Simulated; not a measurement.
# Ligand exchange: C2H4ClIn + CH2BrF → C2H4FIn + CH2BrCl

Species: C2H4ClIn `C=[CH][InH][Cl]`, singlet; CH2BrF (bromofluoromethane) `FCBr`, singlet; C2H4FIn `C=[CH][InH][F]`, singlet; CH2BrCl (bromochloromethane) `ClCBr`, singlet. The partners trade Cl for F: In–Cl and C–F bonds give way to In–F and C–Cl.

Shapes, held fixed at every level: PBE0-D4/def2-TZVP. Flexible molecules stand in one conformer, not always the lowest. Programs: an electronic-structure code. Electronic energies: no zero-point or thermal term.

| level | kind | ΔE (kJ/mol) | less CCSD(T)/def2-TZVPP |
| --- | --- | --- | --- |
| HF/def2-SVP | Hartree–Fock | +82.3 | +37.0 |
| HF/def2-TZVPP | Hartree–Fock | +66.8 | +21.5 |
| BHLYP-D4/def2-TZVPP | global hybrid | +54.2 | +8.9 |
| r2SCAN0-D4/def2-TZVPP | global hybrid | +51.9 | +6.6 |
| wB97X-V/def2-TZVPP | range-separated hybrid | +45.2 | -0.1 |
| MP2/def2-SVP | perturbation theory | +49.9 | +4.6 |
| MP2/def2-TZVPP | perturbation theory | +40.2 | -5.1 |
| CCSD(T)/def2-TZVPP | coupled cluster or CI | +45.3 | 0.0 |

The highest level, CCSD(T)/def2-TZVPP, gives ΔE = +45.3 kJ/mol; the levels span +40.2 to +82.3. The column of differences is taken from that level and isn't an error. No measured value is set beside it here. For atoms past krypton def2 sets carry core potentials with scalar relativity. Relativity is left out for Br. Outer-core shells of Br, In are correlated in most correlated rows, in sets that cover them unevenly.

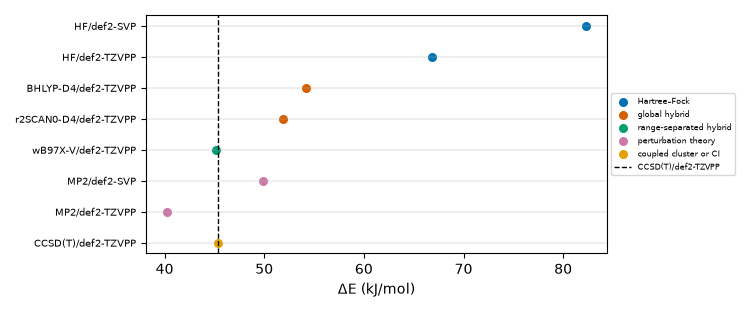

The values of the table, level by level.

Time and hardware: 23 timed runs behind this (inputs of 5 to 8 atoms) needed 0.6 s to 4.8 min of wall time each (median 8.5 s), on 2 to 4 threads of Arm Neoverse V2 (where recorded), plus one NVIDIA H100 GPU for 2 of the runs. For example: BHLYP-D4/def2-TZVPP single point (4 runs), 0.85 to 8.5 s each on 2 to 4 threads; PBE0-D4/def2-TZVP vibrational analysis (3 runs), 14 s to 4.8 min each on 2 to 4 threads. This isn't a like-for-like benchmark. Some hosts and some GPUs were shared, and the program was a development build.
